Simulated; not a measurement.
# EuCuO2 (NaFeO2 type): one cell under locks on the spin (series 3), part 4 of 4

Task: run EuCuO2 (NaFeO2 type) at one cell with the spin set up in several ways. Cell and atoms stay fixed. This structure was made by substitution into a known type, so it needn't be the compound's stable form.

DFT PBEsol+U (U_eff = 2 eV on Eu f), plane waves, PAW, no spin–orbit coupling unless a run says so. Earlier steps stand in the parts before.

**5. Total moment locked, 10.80 μB per cell**

input.yaml

```yaml
crystal:
  lattice:
    - [1.72837404, 0.99787722, 6.27465731]
    - [-1.72837404, 0.99787722, 6.27465731]
    - [0.0, -3.99150888, 12.54931462]
  atoms:
    - { symbol: Cu, position: [0.5, 0.5, 0.25] }
    - { symbol: Eu, position: [0.0, 0.0, 0.0], spin: 5.4 }
    - { symbol: O, position: [0.2667, 0.2667, 0.13335] }
    - { symbol: O, position: [0.7333, 0.7333, 0.36665] }
    - { symbol: Cu, position: [0.5, 0.5, 0.75] }
    - { symbol: Eu, position: [0.0, 0.0, 0.5], spin: 5.4 }
    - { symbol: O, position: [0.2667, 0.2667, 0.63335] }
    - { symbol: O, position: [0.7333, 0.7333, 0.86665] }
basis:
  ecutwfc: 420
  ecutrho_ratio: 4
kpoints:
  mp_grid: { grid: [6, 6, 3] }
hamiltonian:
  xc: pbesol
  hubbard:
    sites:
      - { site: 1, l: f, u_eff: 2.0, starting_ns: [{ spin: up, occupation_matrix: s1up }, { spin: down, occupation_matrix: s1down }] }
      - { site: 5, l: f, u_eff: 2.0, starting_ns: [{ spin: up, occupation_matrix: s5up }, { spin: down, occupation_matrix: s5down }] }
    occupation_matrices:
      s1up:
        matrix:
          - [0.47417, 0.0, 0.0, 0.0, 0.0, 0.0, -0.47454]
          - [0.0, 0.97, 0.0, 0.0, 0.0, 0.0, 0.0]
          - [0.0, 0.0, 0.97, 0.0, 0.0, 0.0, 0.0]
          - [0.0, 0.0, 0.0, 0.97, 0.0, 0.0, 0.0]
          - [0.0, 0.0, 0.0, 0.0, 0.97, 0.0, 0.0]
          - [0.0, 0.0, 0.0, 0.0, 0.0, 0.97, 0.0]
          - [-0.47454, 0.0, 0.0, 0.0, 0.0, 0.0, 0.51583]
      s1down:
        matrix:
          - [0.02, 0.0, 0.0, 0.0, 0.0, 0.0, 0.0]
          - [0.0, 0.02, 0.0, 0.0, 0.0, 0.0, 0.0]
          - [0.0, 0.0, 0.02, 0.0, 0.0, 0.0, 0.0]
          - [0.0, 0.0, 0.0, 0.02, 0.0, 0.0, 0.0]
          - [0.0, 0.0, 0.0, 0.0, 0.02, 0.0, 0.0]
          - [0.0, 0.0, 0.0, 0.0, 0.0, 0.02, 0.0]
          - [0.0, 0.0, 0.0, 0.0, 0.0, 0.0, 0.02]
      s5up:
        matrix:
          - [0.47417, 0.0, 0.0, 0.0, 0.0, 0.0, -0.47454]
          - [0.0, 0.97, 0.0, 0.0, 0.0, 0.0, 0.0]
          - [0.0, 0.0, 0.97, 0.0, 0.0, 0.0, 0.0]
          - [0.0, 0.0, 0.0, 0.97, 0.0, 0.0, 0.0]
          - [0.0, 0.0, 0.0, 0.0, 0.97, 0.0, 0.0]
          - [0.0, 0.0, 0.0, 0.0, 0.0, 0.97, 0.0]
          - [-0.47454, 0.0, 0.0, 0.0, 0.0, 0.0, 0.51583]
      s5down:
        matrix:
          - [0.02, 0.0, 0.0, 0.0, 0.0, 0.0, 0.0]
          - [0.0, 0.02, 0.0, 0.0, 0.0, 0.0, 0.0]
          - [0.0, 0.0, 0.02, 0.0, 0.0, 0.0, 0.0]
          - [0.0, 0.0, 0.0, 0.02, 0.0, 0.0, 0.0]
          - [0.0, 0.0, 0.0, 0.0, 0.02, 0.0, 0.0]
          - [0.0, 0.0, 0.0, 0.0, 0.0, 0.02, 0.0]
          - [0.0, 0.0, 0.0, 0.0, 0.0, 0.0, 0.02]
    ns_hold: { iters: 8 }
scf:
  occupations: { method: gaussian, width: 0.05 }
  lower_state_search: "off"
  max_iter: 150
output:
  forces: true
  stress: true
  eigenvalues: true
  populations: true
  hubbard: { sites: [{ site: 1, l: f }, { site: 5, l: f }] }
magnetization:
  spin_polarized: true
  initial_magnetization: 10.8
  spin_locking: { lock_magnetization: hard }
```

The typed matrices put 0.97 on the chosen orbitals and 0.02 on the others, and are held for 8 cycles. The lock stays on to the end, so the result is a constrained state unless its moments die out.

Launch:

```console
$ dft run input.yaml --threads 8 --pin off --max-ram 12288MiB --backend cpu --events-out ev --progress --plain --runs-dir out
```

Output:

```text
Warning: output.stress: scf.convergence.dr2_threshold = 1e-7 eV (the SCF's general default) is looser than the 8e-10 eV advised for a printed stress (1e-10 eV for each atom of the cell: 8). What an SCF threshold leaves in a stress goes as its square root, and in the free energy as the threshold itself, and one threshold admits the most on a small cell: of the crystals measured, under no hybrid functional and no lock of the moments, on runs that ended without the residual-converged pass, on stresses that held no estimate of that error, the worst erred by over 100 MPa in a component at 1e-7 eV an atom and by under 5 at 1e-10. Set scf.convergence.dr2_threshold to 8e-10 eV or tighter. The threshold is an SCF's pass mark: one that does not reach it within its budget of iterations ends unconverged, or closes short of it on a stop that the run arms, and scf.convergence.dr2_threshold's page says what that costs each kind of run
Warning: RAYON_NUM_THREADS=8 ignored (pool sized by the plan → 8); use --threads N
basis.fft_grid_basis auto: the FFT boxes are laid along the combinations [[1, -1, 0], [0, 1, 0], [-1, -1, 1]] of the cell's own vectors, 3.457, 6.584 and 5.987 Å long. The dense box has 24×45×45 points. Along the cell's own vectors, as sized, it would have 45×45×90, 3.75 times as many. Of the 8 symmetry operations that the crystal satisfies within crystal.symmetry.tolerance (time reversal apart; of a slab, those that keep its plane) the dense box along the cell's own vectors carries 8, and the one as laid loses 6 of those. basis.fft_grid_basis: typed keeps the cell's own vectors: state it where this run's energies or levels are differenced outside the engine with another run's, or held beside a run that keeps those vectors.
Cu: projections on atomic orbitals take those of the free atom [Ne] 3s2 3p6 3d10 4s1, of charge +0.00 (hamiltonian.pseudopotentials.projection_atoms); the dataset's partial waves leave at most 2.0e-6 of an orbital's norm unspanned inside its sphere
Eu: projections on atomic orbitals take those of the free atom [Kr 4d10] 4f7 5s2 5p6 5d0 6s2, of charge +0.00 (hamiltonian.pseudopotentials.projection_atoms); the dataset's partial waves leave at most 1.0e-3 of an orbital's norm unspanned inside its sphere
O: projections on atomic orbitals take those of the free atom [He] 2s2 2p4, of charge +0.00 (hamiltonian.pseudopotentials.projection_atoms); the dataset's partial waves leave at most 1.9e-8 of an orbital's norm unspanned inside its sphere
Engine: dft, x86_64-unknown-linux-gnu
Pseudopotentials: kind: paw
Pseudopotential: Cu, paw, valence charge 19, recommended cutoff 420 eV (normal), Cu.paw
Pseudopotential: Eu, paw, valence charge 17, recommended cutoff 420 eV (normal), Eu.paw
Pseudopotential: O, paw, valence charge 6, recommended cutoff 420 eV (normal), O.paw
Functional definition: PBEsol
  exchange = pbesol_x
  correlation = pbesol_c
Crystal: 8 atoms, lattice volume = 129.863 Å³
Basis set: ecut = 420 eV, 2509 PW (Γ), FFT grids on a1−a2, a2, −a1−a2+a3, exchange–correlation on 48×90×90 points (8 copies of the dense FFT grid, shifted against one another)
Bands: 65, of which v1, the nominal top of the filled ones, is band 48 counted from 1 (47 counted from 0)
Symmetry: 8 space group operations
Space group: R-3m (ITA 166), of the structure as read, at distance tolerance 5.1e-5 Å
Magnetic group: BNS 166.97 (UNI 1327), of the structure as read, at distance tolerance 5.1e-5 Å
k-points: 34 of 108
Non-local potential: Cu, projectors of the file, l = 0: 3, l = 1: 2, l = 2: 3, l = 3: 1
Non-local potential: Eu, projectors of the file, l = 0: 3, l = 1: 2, l = 2: 2, l = 3: 3
Non-local potential: O, projectors of the file, l = 0: 2, l = 1: 2, l = 2: 1
PAW form: soft (Blöchl's): semilocal exchange-correlation on the pseudo side does not see the compensation charge
PAW frozen core: Cu, regenerated for the run's functional, and the local potential with it (the file was generated under x = pbe(κ = 0.804, μ = 0.2195149727645171), c = pbe(β = 0.06672455060314922))
PAW frozen core: Eu, regenerated for the run's functional, and the local potential with it (the file was generated under x = pbe(κ = 0.804, μ = 0.2195149727645171), c = pbe(β = 0.06672455060314922))
PAW frozen core: O, regenerated for the run's functional, and the local potential with it (the file was generated under x = pbe(κ = 0.804, μ = 0.2195149727645171), c = pbe(β = 0.06672455060314922))
PAW one-centre angular grid: Cu, 590 points (default); XC on 64 Gauss nodes
PAW one-centre angular grid: Eu, 590 points (default); XC on 64 Gauss nodes
PAW one-centre angular grid: O, 110 points (default); XC on 64 Gauss nodes
Initial density: superposition of atomic densities (chi_scale 0.1, normalization cell, long waves kept whole (reshape's long-wave potential 1.19 eV rms))
Starting moments: Σ|m| = 10.8 μB on 2 of 8 sites
Initial wavefunctions: pseudopotential atomic-orbital guess
Functional: x = pbesol(κ = 0.804, μ = 0.12345679012345678), c = pbesol(β = 0.046)
SCF iter   1: F=—  HF=-32758.915682 eV  |F-HF|=—  |Δ(HF+E_count)|=         —  Δρ=2.40e-1 (↑9.88e-2 ↓2.40e-1)  dr2=1.22e2  dr2_m=2.02e1  M=10.800 μB ∫|m|=10.820 μB  β_m=0.30  ethr=3.10e-3  ⟨swp⟩=6.5  Hψ=14977  notcnv=0  defer=12
preconditioner: auto → Kerker (q_TF=auto, 2.594 Å⁻¹)  [metal: Δε(μ)=0.001 eV  Ē_g=10.173 eV  σ=0.050 eV  W_gap=0.01  n_scr=40 (ndim 8)  ℏωp=28.4 eV  f_vac=0.000  D(μ)=26.03/eV (n_scr^D=476)]
spin=Collinear: Kerker preconditioning applied to the charge; magnetization (m = ρ↑ − ρ↓) channel mixes plain (no charge-response kernel on spin).
SCF iter   2: F=—  HF=-32750.719272 eV  |F-HF|=—  |Δ(HF+E_count)|=    8.20e0  Δρ=2.65e-1 (↑2.65e-1 ↓1.37e-1)  dr2=2.53e1  dr2_m=4.62e1  M=10.800 μB ∫|m|=14.489 μB  β_m=0.39  ethr=3.10e-3  ⟨swp⟩=4.5  Hψ=12303  notcnv=0  defer=351
SCF iter   3: F=—  HF=-32751.409240 eV  |F-HF|=—  |Δ(HF+E_count)|=   6.90e-1  Δρ=1.19e-1 (↑4.71e-2 ↓1.19e-1)  dr2=2.78e1  dr2_m=6.04e0  M=10.800 μB ∫|m|=11.609 μB  β_m=0.26  ethr=3.10e-3  ⟨swp⟩=4.8  Hψ=10531  notcnv=0  defer=385
SCF iter   4: F=—  HF=-32749.101992 eV  |F-HF|=—  |Δ(HF+E_count)|=    2.31e0  Δρ=5.13e-2 (↑2.70e-2 ↓5.13e-2)  dr2=5.68e0  dr2_m=1.54e0  M=10.800 μB ∫|m|=12.863 μB  β_m=0.39  ethr=3.10e-3  ⟨swp⟩=3.6  Hψ=8474  notcnv=0  defer=432
SCF iter   5: F=—  HF=-32748.961066 eV  |F-HF|=—  |Δ(HF+E_count)|=   1.41e-1  Δρ=5.11e-2 (↑5.11e-2 ↓1.27e-2)  dr2=3.06e0  dr2_m=5.34e-1  M=10.800 μB ∫|m|=14.304 μB  β_m=0.69  ethr=3.10e-3  ⟨swp⟩=3.5  Hψ=7218  notcnv=0  defer=494
SCF iter   6: F=—  HF=-32748.914374 eV  |F-HF|=—  |Δ(HF+E_count)|=   4.67e-2  Δρ=2.28e-2 (↑2.28e-2 ↓5.66e-3)  dr2=6.75e-1  dr2_m=1.09e-1  M=10.800 μB ∫|m|=14.067 μB  β_m=0.85  ethr=3.10e-3  ⟨swp⟩=2.2  Hψ=5776  notcnv=0  defer=461
SCF iter   7: F=—  HF=-32748.840607 eV  |F-HF|=—  |Δ(HF+E_count)|=   7.38e-2  Δρ=5.13e-3 (↑5.13e-3 ↓1.71e-3)  dr2=1.22e-1  dr2_m=8.06e-3  M=10.800 μB ∫|m|=13.780 μB  β_m=0.85  ethr=7.03e-4  ⟨swp⟩=3.5  Hψ=6716  notcnv=0  defer=461
SCF iter   8: F=—  HF=-32748.871240 eV  |F-HF|=—  |Δ(HF+E_count)|=   3.06e-2  Δρ=1.63e-2 (↑1.63e-2 ↓3.89e-3)  dr2=5.44e-1  dr2_m=5.08e-2  M=10.800 μB ∫|m|=13.615 μB  β_m=0.67  ethr=1.27e-4  ⟨swp⟩=2.2  Hψ=7107  notcnv=0  defer=463  recentre
SCF iter   9: F=—  HF=-32748.844821 eV  |F-HF|=—  |Δ(HF+E_count)|=   2.64e-2  Δρ=1.02e-2 (↑1.02e-2 ↓1.68e-3)  dr2=2.22e-1  dr2_m=2.21e-2  M=10.800 μB ∫|m|=13.682 μB  β_m=0.67  ethr=1.27e-4  ⟨swp⟩=2.7  Hψ=5653  notcnv=0  defer=463
Mixer restart at iter 9: flushing history
[... 2 lines left out ...]
SCF iter  12: F=—  HF=-32748.917251 eV  |F-HF|=—  |Δ(HF+E_count)|=   1.66e-1  Δρ=2.61e-3 (↑2.61e-3 ↓1.03e-3)  dr2=1.38e-2  dr2_m=1.65e-3  M=10.800 μB ∫|m|=13.954 μB  β_m=0.57  ethr=9.59e-5  ⟨swp⟩=4.0  Hψ=9474  notcnv=0  defer=384
SCF iter  13: F=—  HF=-32748.966664 eV  |F-HF|=—  |Δ(HF+E_count)|=   4.94e-2  Δρ=1.27e-2 (↑1.27e-2 ↓2.20e-3)  dr2=2.63e-1  dr2_m=3.84e-2  M=10.800 μB ∫|m|=14.337 μB  β_m=0.48  ethr=1.44e-5  ⟨swp⟩=3.2  Hψ=8793  notcnv=0  defer=385  recentre
SCF iter  14: F=—  HF=-32748.945886 eV  |F-HF|=—  |Δ(HF+E_count)|=   2.08e-2  Δρ=3.77e-3 (↑3.77e-3 ↓6.91e-4)  dr2=1.89e-2  dr2_m=4.56e-3  M=10.800 μB ∫|m|=14.127 μB  β_m=0.39  ethr=1.44e-5  ⟨swp⟩=2.9  Hψ=8545  notcnv=0  defer=384
SCF iter  15: F=—  HF=-32748.953231 eV  |F-HF|=—  |Δ(HF+E_count)|=   7.35e-3  Δρ=7.25e-4 (↑7.25e-4 ↓2.67e-4)  dr2=8.78e-4  dr2_m=1.55e-4  M=10.800 μB ∫|m|=14.147 μB  β_m=0.69  ethr=1.44e-5  ⟨swp⟩=2.6  Hψ=8435  notcnv=0  defer=388
SCF iter  16: F=—  HF=-32748.953998 eV  |F-HF|=—  |Δ(HF+E_count)|=   7.66e-4  Δρ=5.95e-4 (↑5.95e-4 ↓1.05e-4)  dr2=4.17e-4  dr2_m=1.03e-4  M=10.800 μB ∫|m|=14.154 μB  β_m=0.85  ethr=9.15e-7  ⟨swp⟩=2.6  Hψ=7526  notcnv=0  defer=388
SCF iter  17: F=—  HF=-32748.954059 eV  |F-HF|=—  |Δ(HF+E_count)|=   6.16e-5  Δρ=6.28e-4 (↑6.28e-4 ↓1.30e-4)  dr2=6.66e-4  dr2_m=8.40e-5  M=10.800 μB ∫|m|=14.157 μB  β_m=0.70  ethr=4.34e-7  ⟨swp⟩=1.6  Hψ=4733  notcnv=0  defer=389
SCF iter  18: F=—  HF=-32748.954018 eV  |F-HF|=—  |Δ(HF+E_count)|=   4.09e-5  Δρ=1.58e-4 (↑1.58e-4 ↓1.45e-5)  dr2=4.32e-5  dr2_m=6.98e-6  M=10.800 μB ∫|m|=14.166 μB  β_m=0.64  ethr=4.34e-7  ⟨swp⟩=2.0  Hψ=4396  notcnv=0  defer=388
SCF iter  19: F=—  HF=-32748.954014 eV  |F-HF|=—  |Δ(HF+E_count)|=   3.78e-6  Δρ=1.93e-5 (↑1.93e-5 ↓1.37e-5)  dr2=7.25e-7  dr2_m=1.19e-7  M=10.800 μB ∫|m|=14.168 μB  β_m=0.82  ethr=4.50e-8  ⟨swp⟩=1.0  Hψ=4147  notcnv=0  defer=388
SCF iter  20: F=—  HF=-32748.954015 eV  |F-HF|=—  |Δ(HF+E_count)|=   2.78e-7  Δρ=1.73e-5 (↑1.73e-5 ↓4.70e-6)  dr2=5.82e-7  dr2_m=8.37e-8  M=10.800 μB ∫|m|=14.168 μB  β_m=0.83  ethr=7.55e-10  ⟨swp⟩=2.1  Hψ=6118  notcnv=0  defer=388
SCF iter  21: F=-32748.954015 eV  HF=-32748.954015 eV  |F-HF|=6.97e-9  |Δ(HF+E_count)|=   2.38e-8  Δρ=1.46e-6 (↑1.46e-6 ↓1.35e-6)  dr2=2.52e-8  dr2_m=2.38e-10  M=10.800 μB ∫|m|=14.168 μB  ethr=1.04e-10  ⟨swp⟩=12.6  Hψ=23260  notcnv=0
SCF 1 converged in 21 iterations: F = -32748.954015 eV  dr2 = 2.52e-8
SCF converged after 21 iterations
Stability checked in part: among states of this total moment the steps that led to this state did not find it unstable. No probe was made; neither looks for a lower state of another moment (fixed_total_moment; see scf.lower_state_search)
Magnetization: 10.8000 μB (53.4000 up, 42.6000 down)
Absolute magnetization: 14.1685 μB (∫|ρ↑−ρ↓|, with the PAW one-centre terms)
Spin contamination: 1.4337 ħ² per cell (⟨S²⟩ above its minimum at these occupations)
Per-site moments (μB) at R_I (Å): [(-0.2975093357104959, 1.1318460034339237), (6.018523240461242, 0.9723382139380876), (-0.2295663885167961, 0.9723382139380876), (-0.22956638851679667, 0.9723382139380873), (-0.2975093357104967, 1.131846003433923), (6.018523240461242, 0.9723382139380873), (-0.2295663885167965, 0.9723382139380881), (-0.22956638851679662, 0.9723382139380881)]
Free energy (F): -32748.954015 eV
Harris-Foulkes:  -32748.954015 eV  (|F-HF|=6.97e-9)
Internal energy: -32748.944307 eV  (E = F + TS)
E sigma→0 (E₀):  -32748.949161 eV
Entropy (-TS):   -0.009708 eV (-1.213 meV/atom)
Fermi energy:    9.486410 (↑ 8.608312, ↓ 10.364507) eV
--- Per-component energies (eV) ---
  E_band       = -1014.922356
  E_kinetic    = 2019.047114
  E_local      = -15014.591476  (includes V_loc(G=0)·N_el)
  E_nonlocal   = 1892.622323
  E_hartree    = 6303.822099
  E_xc         = -826.306507
  E_vxc        = -1015.004731  (∫ρ·V_xc dr)
  E_hubbard    = 0.777072  (on-site DFT+U / exact-exchange correction)
  E_vhub       = -11.094199  (the Hubbard potential's part of the band-sum identity)
  E_paw        = -16428.263189  (= ΣΔE_a)
  E_vpaw       = -1493.556722  (= ΣTr[D̂ρ^β])
  E_aug_tail   = 0.009871  (compensation charges beyond the density's cutoff)
  E_ewald      = -10697.788832
  E_core_change = 1.727218  (= ΣΔE_core)
  E_smearing   = -0.009708  (= −TS)
  E_closure    = -0.000000  (closes the sum)
  Σ components = -32748.954015   (vs F -32748.954015, Δ=0.00e0)
--- Specified on-site occupations, and those of the state reported ---
  electrons in the specified blocks: 11.9600 specified, 12.6483 found
  site 1 (l=f) ↑: largest change of an orbital's occupation 0.3003; electrons 5.8400 specified, 6.2350 found; spectral distance 0.3039
  site 5 (l=f) ↑: largest change of an orbital's occupation 0.3003; electrons 5.8400 specified, 6.2350 found; spectral distance 0.3039
  site 1 (l=f) ↓: largest change of an orbital's occupation 0.0188; electrons 0.1400 specified, 0.0892 found; spectral distance 0.0289
  site 5 (l=f) ↓: largest change of an orbital's occupation 0.0188; electrons 0.1400 specified, 0.0892 found; spectral distance 0.0289
--- Forces (eV/Å), atoms counted from 1 ---
  atom   1  Cu     0.00000000     0.00000000     0.00000000
  atom   2  Eu     0.00000000     0.00000000     0.00000000
  atom   3  O      0.00000000    -0.00000031     0.32983461
  atom   4  O      0.00000000     0.00000031    -0.32983461
  atom   5  Cu     0.00000000     0.00000000     0.00000000
  atom   6  Eu     0.00000000     0.00000000     0.00000000
  atom   7  O      0.00000000    -0.00000031     0.32983461
  atom   8  O      0.00000000     0.00000031    -0.32983461
  max |Σ_I F_I| component: 5.29e-23 eV/Å
--- Stress (GPa, compression-positive) ---
       -5.159295       0.000000      -0.000000
        0.000000      -5.159297       0.000002
        0.000000       0.000001     -18.451615
  P = ⅓ Tr σ = -9.5901 GPa (-95.901 kbar)
--- Band table (eV; the first three rows and the last of 68) ---
  k-point 0 ↑: bands = ["-101.5227", "-101.5227", "-59.0955", "-59.0945", "-59.0941", "-59.0941", "-59.0854", "-59.0853", "-31.8116", "-31.6993", "-11.7554", "-11.1381", "-10.2693", "-10.2132", "-9.9465", "-9.9465", "-7.7649", "-7.6615", "-6.2565", "-6.1347", "4.4562", "5.0876", "5.9757", "5.9781", "5.9781", "6.0848", "6.2572", "6.3629", "6.3629", "6.4184", "6.4932", "6.5793", "6.9549", "7.1048", "7.1182", "7.2085", "7.2148", "7.2148", "7.2612", "7.3133", "7.5101", "7.7604", "7.7752", "7.8178", "7.9428", "7.9428", "8.1934", "8.1934", "8.2013", "8.2227", "8.6129", "8.6337", "8.6337", "8.7089", "8.8901", "8.9967", "9.2298", "12.1849", "12.3216", "13.1899", "14.0242", "14.0242", "14.2967", "14.6255", "15.4776"]
[... 3 lines left out ...]
Occupation matrices written to <dir>
--- Löwdin populations: 8 sites ---
  site symbol       q [e]    m [muB]
     0     Cu     18.2964    -0.3591
     1     Eu     16.4293     6.2447
     2      O      6.5608    -0.2556
     3      O      6.5608    -0.2556
     4     Cu     18.2964    -0.3591
     5     Eu     16.4293     6.2447
     6      O      6.5608    -0.2556
     7      O      6.5608    -0.2556
  spilling = 0.003182 (of n_electrons = 96.000000)
--- Occupation matrices: 2 shells (run DFT+U table (all-electron-ortho-atomic); ε = 8.91e-4) ---
  Eu1 f_4F: site group D3d (-3m); on the run's cell C2h (2/m)
  Eu1 f_4F up     Tr n = 6.2350  λ = 0.320 0.970 0.970 0.993 0.993 0.993 0.996  [z3 0.52 (T1u 0.99) A2u(1.00)/Bu(1.00) | 2× z(x2-y2) 0.46 (T1u 0.98) Eu(1.00)/Au(0.50) | 3× x(x2-3y2) 0.33 (T2u 0.98) Eu(0.67)/Au(0.67) | y(3x2-y2) 0.52 (A2u 0.99) A2u(1.00)/Bu(1.00)]
  Eu1 f_4F dn     Tr n = 0.0892  λ = 0.001 0.008 0.008 0.009 0.018 0.018 0.027  [z3 0.62 (A2u 1.00) A2u(1.00)/Bu(1.00) | 2× xz2 0.44 (T2u 1.00) Eu(1.00)/Au(0.50) | x(x2-3y2) 1.00 (T2u 1.00) A1u(1.00)/Au(1.00) | 2× xyz 0.44 (T1u 1.00) Eu(1.00)/Au(0.50) | y(3x2-y2) 0.62 (T1u 1.00) A2u(1.00)/Bu(1.00)]
  specified occupation → Eu1 f_4F up: matrix, ‖Δ‖_F = 0.3039, Tr Δ = -0.3950, displaced = 0.1975, d_λ = 0.3039; orbital distance = 0.0074
  specified occupation → Eu1 f_4F dn: matrix, ‖Δ‖_F = 0.0289, Tr Δ = +0.0508, displaced = 0.0326, d_λ = 0.0289; orbital distance = 0.0000
  Eu5 f_4F: site group D3d (-3m); on the run's cell C2h (2/m)
  Eu5 f_4F up     Tr n = 6.2350  λ = 0.320 0.970 0.970 0.993 0.993 0.993 0.996  [z3 0.52 (T1u 0.99) A2u(1.00)/Bu(1.00) | 2× z(x2-y2) 0.46 (T1u 0.98) Eu(1.00)/Au(0.50) | 3× x(x2-3y2) 0.33 (T2u 0.98) Eu(0.67)/Au(0.67) | y(3x2-y2) 0.52 (A2u 0.99) A2u(1.00)/Bu(1.00)]
  Eu5 f_4F dn     Tr n = 0.0892  λ = 0.001 0.008 0.008 0.009 0.018 0.018 0.027  [z3 0.62 (A2u 1.00) A2u(1.00)/Bu(1.00) | 2× xz2 0.44 (T2u 1.00) Eu(1.00)/Au(0.50) | x(x2-3y2) 1.00 (T2u 1.00) A1u(1.00)/Au(1.00) | 2× xyz 0.44 (T1u 1.00) Eu(1.00)/Au(0.50) | y(3x2-y2) 0.62 (T1u 1.00) A2u(1.00)/Bu(1.00)]
  specified occupation → Eu5 f_4F up: matrix, ‖Δ‖_F = 0.3039, Tr Δ = -0.3950, displaced = 0.1975, d_λ = 0.3039; orbital distance = 0.0074
  specified occupation → Eu5 f_4F dn: matrix, ‖Δ‖_F = 0.0289, Tr Δ = +0.0508, displaced = 0.0326, d_λ = 0.0289; orbital distance = 0.0000
  Tr n, λ and their labels are of the run-group-symmetrised matrices; stabiliser: 8 of 16 elements of G0×{1,Θ} (closed), max defect 3.1e-15 at τ = 1.9e-4
```

Run time: 4.6 s. Hardware: 8 threads of AMD EPYC 9R45 (Zen 5), shared host; peak memory 1.2 GiB.

Result: no gap, pressure -9.6 GPa, moments in spheres Cu -0.30; Eu 6.02; O -0.23 μB, largest force component 0.33 eV/Å, 8 symmetry operations imposed.

How the shells are filled (orbitals counted by the eigenvalues of the occupation matrices):

| shell | channel | electrons | over 0.8 | 0.2 to 0.8 | under 0.2 |
| --- | --- | --- | --- | --- | --- |
| Eu 4f (atom 2) | up | 6.24 | 6 | 1 | 0 |
| Eu 4f (atom 2) | down | 0.09 | 0 | 0 | 7 |

**6. The states in order of energy**

This closing draws on all 4 parts.

Energies count from the lowest free state and have the smearing extrapolated to zero; for held moments they are taken at the target, with the constraint's term.

| start | energy (meV/atom) | gap (eV) | pressure (GPa) | largest moment (μB) | SCF cycles | time |
| --- | --- | --- | --- | --- | --- | --- |
| ferromagnetic start, free, symmetry kept, no search (earlier series) | 0.0 | metal | -10.2 | 6.03 | 26 | 5.7 s |
| ferromagnetic start, free, default search | 0.0 | metal | -10.2 | 6.03 | 29 | 18 s |
| site moments held (series factor 0.95; the input gives the size) [held] | 52.7 | metal | -11.6 | 5.72 | 45 | 8.1 s |
| total moment locked, 10.80 μB per cell [held] | 96.8 | metal | -9.6 | 6.02 | 21 | 4.6 s |
| total moment locked, 9.00 μB per cell [held] | 372.3 | metal | -7.8 | 6.00 | 26 | 5.5 s |

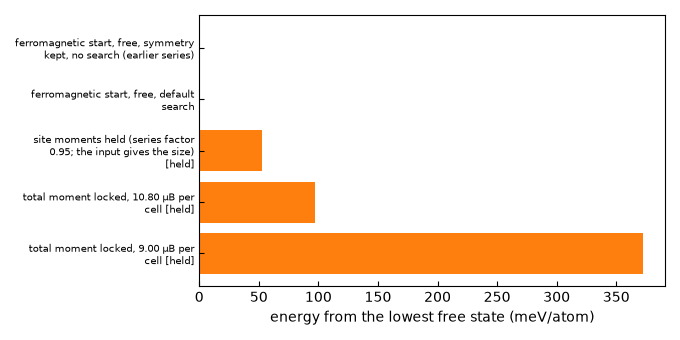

Energy of each end state; held states orange.

The 2 free runs end within about 1 meV/atom of each other. The run with the program's default settings reaches the lowest one found. The cheapest of the held states in this table, «site moments held (series factor 0.95; the input gives the size)», lies +53 meV/atom from the lowest free state; part of that can come from another filling of the orbitals. The lowest state found need not be the ground state, and the geometry wasn't relaxed for any of them. Spin–orbit coupling is left out.
